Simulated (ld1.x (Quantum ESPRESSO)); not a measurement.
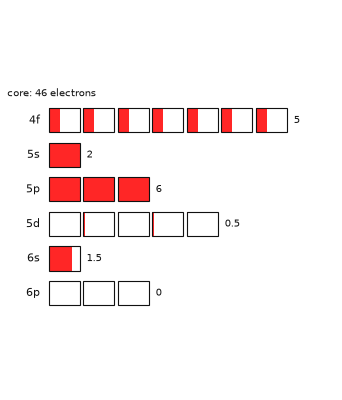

The valence shells of the reference configuration: a box for each of the 2l + 1 orbitals, shaded by the share of the shell that is filled, with the electron count at the right.

Pseudopotential generation: Pm (part 1 of 2)

- system: promethium (Pm, Z = 61), core [Kr] 4d10, reference valence 4f5 5s2 5p6 5d0.5 6s1.5 6p0, valence charge 15.
- method: PAW potential, PBE, scalar-relativistic, made with ld1.x (Quantum ESPRESSO) 7.5

## Input
```
 &input
   title='Pm', zed=61., rel=1, dft='PBE', iswitch=3,
   config='[Xe] 4f5 5d0.5 6s1.5 6p0',
   nld=4, rlderiv=4.75, eminld=-5.0, emaxld=5.0, deld=0.02
 /
 &inputp
   pseudotype=3, lpaw=.true., tm=.true., lloc=-2, rcloc=2.40,
   nlcc=.true., new_core_ps=.true.,
   which_augfun='PSQ', rmatch_augfun=1.00,
   file_pseudopw='Pm.UPF', file_wfcaegen='ae.wfc', file_wfcncgen='nc.wfc', file_beta='beta', file_chi='chi', file_wfcusgen='us.wfc'
 /
8
5S  1  0   2.00   0.00  2.10  2.50  0.0
6S  2  0   1.50   0.00  2.10  2.50  0.0
5P  2  1   6.00   0.00  2.75  4.38  0.0
6P  3  1   0.00   0.00  2.75  4.38  0.0
5D  3  2   0.50   0.00  3.45  4.35  0.0
5D  3  2   0.00   4.90  3.45  4.35  0.0
4F  4  3   5.00   0.00  1.10  1.45  0.0
4F  4  3   0.00   1.00  1.10  1.45  0.0
 &test
   configts(1)='4f5 5s2 5p6 5d0.5 6s1.5 6p0'
 /
```

## Input of the test run
```
 &input
   title='Pm', zed=61., rel=1, dft='PBE', iswitch=2,
   config='[Xe] 4f5 5d0.5 6s1.5 6p0'
 /
 &test
   file_pseudo='Pm.UPF', nconf=8,
   configts(1)='4f5 5s2 5p6 5d0.5 6s1.5 6p0',
   configts(2)='4f5 5s2 5p6 5d0 6s2 6p0',
   configts(3)='4f5 5s2 5p6 5d0 6s1 6p0',
   configts(4)='4f5 5s2 5p6 5d0 6s0 6p0',
   configts(5)='4f6 5s2 5p6 5d0 6s0 6p0',
   configts(6)='4f5 5s2 5p6 5d1 6s0 6p0',
   configts(7)='4f5 5s2 5p5 5d0 6s2 6p0',
   configts(8)='4f5 5s2 5p6 5d0 6s1 6p1'
 /
```

Launched with:
```bash
ld1.x < Pm.in > Pm.out
```

## The program's output
```
     Program LD1 v.7.5
     --------------------------- All-electron run ----------------------------

     Pm
     scalar relativistic calculation

     atomic number is 61.00
     dft =PBE   lsd =0 sic =0 latt =0  beta=0.20 tr2=1.0E-14
     Exchange-correlation= PBE
                           (   1   4   3   4   0   0   0)
     mesh =1259 r(mesh) = 100.89962 a.u. xmin = -7.00 dx = 0.01250
     1 Ry =  13.60569312 eV, c = 137.03599908

     n l     nl                  e(Ry)          e(Ha)          e(eV)
     1 0     1S 1( 2.00)     -3309.1998     -1654.5999    -45023.9576
     2 0     2S 1( 2.00)      -537.9953      -268.9976     -7319.7986
     2 1     2P 1( 6.00)      -480.4128      -240.2064     -6536.3492
     3 0     3S 1( 2.00)      -117.2874       -58.6437     -1595.7759
     3 1     3P 1( 6.00)       -99.2095       -49.6047     -1349.8134
     4 0     4S 1( 2.00)       -23.2865       -11.6432      -316.8284
     4 1     4P 1( 6.00)       -17.3550        -8.6775      -236.1263
     3 2     3D 1(10.00)       -74.4436       -37.2218     -1012.8563
     5 0     5S 1( 2.00)        -3.0302        -1.5151       -41.2284
     5 1     5P 1( 6.00)        -1.6222        -0.8111       -22.0706
     4 2     4D 1(10.00)        -8.9798        -4.4899      -122.1759
     4 3     4F 1( 5.00)        -0.1147        -0.0573        -1.5605
     5 2     5D 1( 0.50)        -0.1072        -0.0536        -1.4587
     6 0     6S 1( 1.50)        -0.2441        -0.1221        -3.3214
     6 1     6P 1( 0.00)        -0.0818        -0.0409        -1.1135

     final scf error:  4.0E-15 reached in  31 iterations

     Etot =  -20041.073058 Ry,  -10020.536529 Ha, -272672.689876 eV

     Ekin =   21377.227201 Ry,   10688.613601 Ha,  290851.993123 eV
     Encl =  -48733.860521 Ry,  -24366.930260 Ha, -663057.950945 eV
     Eh   =    7772.862664 Ry,    3886.431332 Ha,  105755.184087 eV
     Exc  =    -457.302402 Ry,    -228.651201 Ha,   -6221.916141 eV

     normalization and overlap integrals

     s(1S/1S) =  1.000000  <r> =   0.0232  <r2> =    0.0007  r(max) =   0.0148
     s(2S/2S) =  1.000000  <r> =   0.0990  <r2> =    0.0116  r(max) =   0.0843
     s(2P/2P) =  1.000000  <r> =   0.0871  <r2> =    0.0093  r(max) =   0.0673
     s(3S/3S) =  1.000000  <r> =   0.2605  <r2> =    0.0775  r(max) =   0.2379
     s(3P/3P) =  1.000000  <r> =   0.2588  <r2> =    0.0776  r(max) =   0.2350
     s(4S/4S) =  1.000000  <r> =   0.5928  <r2> =    0.3965  r(max) =   0.5497
     s(4P/4P) =  1.000000  <r> =   0.6277  <r2> =    0.4481  r(max) =   0.5779
     s(3D/3D) =  1.000000  <r> =   0.2362  <r2> =    0.0657  r(max) =   0.1924
     s(5S/5S) =  1.000000  <r> =   1.4419  <r2> =    2.3403  r(max) =   1.2861
     s(5P/5P) =  1.000000  <r> =   1.6984  <r2> =    3.2847  r(max) =   1.4574
     s(4D/4D) =  1.000000  <r> =   0.6881  <r2> =    0.5496  r(max) =   0.6000
     s(4F/4F) =  1.000002  <r> =   1.0782  <r2> =    1.6846  r(max) =   0.6387
     s(5D/5D) =  1.000000  <r> =   3.5076  <r2> =   15.6701  r(max) =   2.2292
     s(6S/6S) =  1.000000  <r> =   4.4626  <r2> =   22.6828  r(max) =   3.7683
     s(6P/6P) =  1.000000  <r> =   6.3363  <r2> =   46.3149  r(max) =   5.1507

     ------------------------ End of All-electron run ------------------------

     --------------------- Generating PAW atomic setup --------------------

      Generating local potential from pseudized AE potential:
      Matching radius rcloc =   2.4000
      Enforcing V''(0)=0 (lloc=-2)

      Local pseudo, rcloc= 2.373 Estimated cut-off energy=     5.76 Ry

      Computing core charge for nlcc:

       r > 0.94 : true rho core
      Core charge pseudized with two Bessel functions
      Integrated core pseudo-charge :  24.57
      Wfc-us  5S rcutus= 2.495  Estimated cut-off energy=     9.03 Ry
      Wfc-us  6S rcutus= 2.495  Estimated cut-off energy=    18.33 Ry
      Wfc-us  5P rcutus= 4.433  Estimated cut-off energy=     4.70 Ry
      Wfc-us  6P rcutus= 4.433  Estimated cut-off energy=     3.68 Ry
      Wfc-us  5D rcutus= 4.324  Estimated cut-off energy=     6.17 Ry
      Wfc-us  5D rcutus= 4.324  Estimated cut-off energy=     7.59 Ry
      Wfc-us  4F rcutus= 1.439  Estimated cut-off energy=    76.21 Ry
      Wfc-us  4F rcutus= 1.439  Estimated cut-off energy=    99.08 Ry

     Required augmentation: PSQ   radius:    1.000000

     Q pseudized with Bessel functions
     Expected ecutrho=     617.4539 due to l1=  2   l2=  3

     Estimated PAW energy = -568.816307 Ryd

     The PAW screened D coefficients
     0.13669     0.63798     0.00000     0.00000     0.00000     0.00000
     0.00000     0.00000
     0.63798     0.18750     0.00000     0.00000     0.00000     0.00000
     0.00000     0.00000
     0.00000     0.00000    -1.53174    -0.11472     0.00000     0.00000
     0.00000     0.00000
     0.00000     0.00000    -0.11472     0.08667     0.00000     0.00000
     0.00000     0.00000
     0.00000     0.00000     0.00000     0.00000    -0.10885    -0.07895
     0.00000     0.00000
     0.00000     0.00000     0.00000     0.00000    -0.07895    -0.30203
     0.00000     0.00000
     0.00000     0.00000     0.00000     0.00000     0.00000     0.00000
    -4.16455    -2.08572
     0.00000     0.00000     0.00000     0.00000     0.00000     0.00000
    -2.08572    -1.14296

     The PAW descreened D coefficients (US)
    -1.06164    -0.72461     0.00000     0.00000     0.00000     0.00000
     0.00000     0.00000
    -0.72461    -0.74588     0.00000     0.00000     0.00000     0.00000
     0.00000     0.00000
     0.00000     0.00000     1.93995     0.59121     0.00000     0.00000
     0.00000     0.00000
     0.00000     0.00000     0.59121     0.14995     0.00000     0.00000
     0.00000     0.00000
     0.00000     0.00000     0.00000     0.00000     0.69605     1.03565
     0.00000     0.00000
     0.00000     0.00000     0.00000     0.00000     1.03565    -1.81679
     0.00000     0.00000
     0.00000     0.00000     0.00000     0.00000     0.00000     0.00000
    -1.83237    -0.60589
     0.00000     0.00000     0.00000     0.00000     0.00000     0.00000
    -0.60589    -0.19642

     ------------------- End of pseudopotential generation -------------------

     --------------------------- All-electron run ----------------------------

     Pm
     scalar relativistic calculation

     atomic number is 61.00
     dft = SLA  PW   PBX  PBC   lsd =0 sic =0 latt =0  beta=0.20 tr2=1.0E-14
     Exchange-correlation=  SLA  PW   PBX  PBC
                           (   1   4   3   4   0   0   0)
     mesh =1259 r(mesh) = 100.89962 a.u. xmin = -7.00 dx = 0.01250
     1 Ry =  13.60569312 eV, c = 137.03599908

     n l     nl                  e(Ry)          e(Ha)          e(eV)
     1 0     1S 1( 2.00)     -3309.1998     -1654.5999    -45023.9576
     2 0     2S 1( 2.00)      -537.9953      -268.9976     -7319.7986
     2 1     2P 1( 6.00)      -480.4128      -240.2064     -6536.3492
     3 0     3S 1( 2.00)      -117.2874       -58.6437     -1595.7759
     3 1     3P 1( 6.00)       -99.2095       -49.6047     -1349.8134
     4 0     4S 1( 2.00)       -23.2865       -11.6432      -316.8284
     4 1     4P 1( 6.00)       -17.3550        -8.6775      -236.1263
     3 2     3D 1(10.00)       -74.4436       -37.2218     -1012.8563
     5 0     5S 1( 2.00)        -3.0302        -1.5151       -41.2284
     5 1     5P 1( 6.00)        -1.6222        -0.8111       -22.0706
     4 2     4D 1(10.00)        -8.9798        -4.4899      -122.1759
     4 3     4F 1( 5.00)        -0.1147        -0.0573        -1.5605
     5 2     5D 1( 0.50)        -0.1072        -0.0536        -1.4587
     6 0     6S 1( 1.50)        -0.2441        -0.1221        -3.3214
     6 1     6P 1( 0.00)        -0.0818        -0.0409        -1.1135

     final scf error:  4.0E-15 reached in  31 iterations

     Etot =  -20041.073058 Ry,  -10020.536529 Ha, -272672.689876 eV

     Ekin =   21377.227201 Ry,   10688.613601 Ha,  290851.993123 eV
     Encl =  -48733.860521 Ry,  -24366.930260 Ha, -663057.950945 eV
     Eh   =    7772.862664 Ry,    3886.431332 Ha,  105755.184087 eV
     Exc  =    -457.302402 Ry,    -228.651201 Ha,   -6221.916141 eV

     normalization and overlap integrals

     s(1S/1S) =  1.000000  <r> =   0.0232  <r2> =    0.0007  r(max) =   0.0148
     s(2S/2S) =  1.000000  <r> =   0.0990  <r2> =    0.0116  r(max) =   0.0843
     s(2P/2P) =  1.000000  <r> =   0.0871  <r2> =    0.0093  r(max) =   0.0673
     s(3S/3S) =  1.000000  <r> =   0.2605  <r2> =    0.0775  r(max) =   0.2379
     s(3P/3P) =  1.000000  <r> =   0.2588  <r2> =    0.0776  r(max) =   0.2350
     s(4S/4S) =  1.000000  <r> =   0.5928  <r2> =    0.3965  r(max) =   0.5497
     s(4P/4P) =  1.000000  <r> =   0.6277  <r2> =    0.4481  r(max) =   0.5779
     s(3D/3D) =  1.000000  <r> =   0.2362  <r2> =    0.0657  r(max) =   0.1924
     s(5S/5S) =  1.000000  <r> =   1.4419  <r2> =    2.3403  r(max) =   1.2861
     s(5P/5P) =  1.000000  <r> =   1.6984  <r2> =    3.2847  r(max) =   1.4574
     s(4D/4D) =  1.000000  <r> =   0.6881  <r2> =    0.5496  r(max) =   0.6000
     s(4F/4F) =  1.000002  <r> =   1.0782  <r2> =    1.6846  r(max) =   0.6387
     s(5D/5D) =  1.000000  <r> =   3.5076  <r2> =   15.6701  r(max) =   2.2292
     s(6S/6S) =  1.000000  <r> =   4.4626  <r2> =   22.6828  r(max) =   3.7683
     s(6P/6P) =  1.000000  <r> =   6.3363  <r2> =   46.3149  r(max) =   5.1507

     ------------------------ End of All-electron run ------------------------

     Computing logarithmic derivative in   4.74882

       Warning: n=3, l=1 expected 1 nodes, found 0
       Setting wfc to zero for this iteration
       (This warning will only be printed once per wavefunction)

       Zero norm: self consistency problem; state:  6 (l=  1, j=0.0)
     Computing logarithmic derivative in   4.74882
     Computing the partial wave expansion
     R is outside the sphere for l=    0 j= 0.00
     R is outside the sphere for l=    0 j= 0.00
     R is outside the sphere for l=    1 j= 0.00
     R is outside the sphere for l=    1 j= 0.00
     R is outside the sphere for l=    2 j= 0.00
     R is outside the sphere for l=    2 j= 0.00
     R is outside the sphere for l=    3 j= 0.00
     R is outside the sphere for l=    3 j= 0.00

     ---------------------- Testing the pseudopotential ----------------------

     Pm
     scalar relativistic calculation

     atomic number is 61.00   valence charge is 15.00
     dft = SLA  PW   PBX  PBC   lsd =0 sic =0 latt =0  beta=0.20 tr2=1.0E-14
     mesh =1259 r(mesh) = 100.89962 xmin = -7.00 dx = 0.01250

     n l     nl             e AE (Ry)        e PS (Ry)    De AE-PS (Ry)
     4 3     4F   1( 5.00)       -0.11469       -0.11487        0.00018
     1 0     5S   1( 2.00)       -3.03023       -3.03038        0.00015
     2 1     5P   1( 6.00)       -1.62216       -1.62229        0.00013
     3 2     5D   1( 0.50)       -0.10721       -0.10729        0.00008
     2 0     6S   1( 1.50)       -0.24412       -0.24417        0.00006
     3 1     6P   1( 0.00)       -0.08184       -0.08184        0.00000

     eps = 8.4E-16  iter = 11

     Etot =  -20041.073058 Ry,  -10020.536529 Ha, -272672.689876 eV
     Etotps =  -568.816312 Ry,    -284.408156 Ha,   -7739.140185 eV

     Ekin =     265.511931 Ry,     132.755965 Ha,    3612.473849 eV
     Encl =    -501.143703 Ry,    -250.571851 Ha,   -6818.407431 eV
     Ehrt =     124.117572 Ry,      62.058786 Ha,    1688.705590 eV
     Ecxc =    -457.302111 Ry,    -228.651056 Ha,   -6221.912192 eV
     (Ecc =     -80.979392 Ry,     -40.489696 Ha,   -1101.780763 eV)

     ---------------------- End of pseudopotential test ----------------------
```

## Output of the test run (extracts)
```
     ---------------------- Testing the pseudopotential ----------------------

     Pm
     scalar relativistic calculation

     atomic number is 61.00   valence charge is 15.00
     dft =SLA  PW   PBX  PBC   lsd =0 sic =0 latt =0  beta=0.20 tr2=1.0E-14
     mesh =1259 r(mesh) = 100.89962 xmin = -7.00 dx = 0.01250

     n l     nl             e AE (Ry)        e PS (Ry)    De AE-PS (Ry)
     4 3     4F   1( 5.00)       -0.11469       -0.11487        0.00018
     1 0     5S   1( 2.00)       -3.03023       -3.03038        0.00015
     2 1     5P   1( 6.00)       -1.62216       -1.62229        0.00013
     3 2     5D   1( 0.50)       -0.10721       -0.10729        0.00008
     2 0     6S   1( 1.50)       -0.24412       -0.24417        0.00006
     3 1     6P   1( 0.00)       -0.08184       -0.08184        0.00000

     eps = 6.4E-16  iter = 11

     Etot =  -20041.073058 Ry,  -10020.536529 Ha, -272672.689877 eV
     Etotps =  -568.816312 Ry,    -284.408156 Ha,   -7739.140184 eV

     Ekin =     265.511931 Ry,     132.755965 Ha,    3612.473850 eV
     Encl =    -501.143703 Ry,    -250.571851 Ha,   -6818.407431 eV
     Ehrt =     124.117572 Ry,      62.058786 Ha,    1688.705589 eV
     Ecxc =    -457.302111 Ry,    -228.651056 Ha,   -6221.912192 eV
     (Ecc =     -80.979392 Ry,     -40.489696 Ha,   -1101.780763 eV)

     ---------------------- End of pseudopotential test ----------------------
```

(Continued in part 2.) Outcome of the run: generated; ld1.x warns of wrong node counts.

The calculation behind this took 2.4 s of wall time on one thread (processor not recorded).
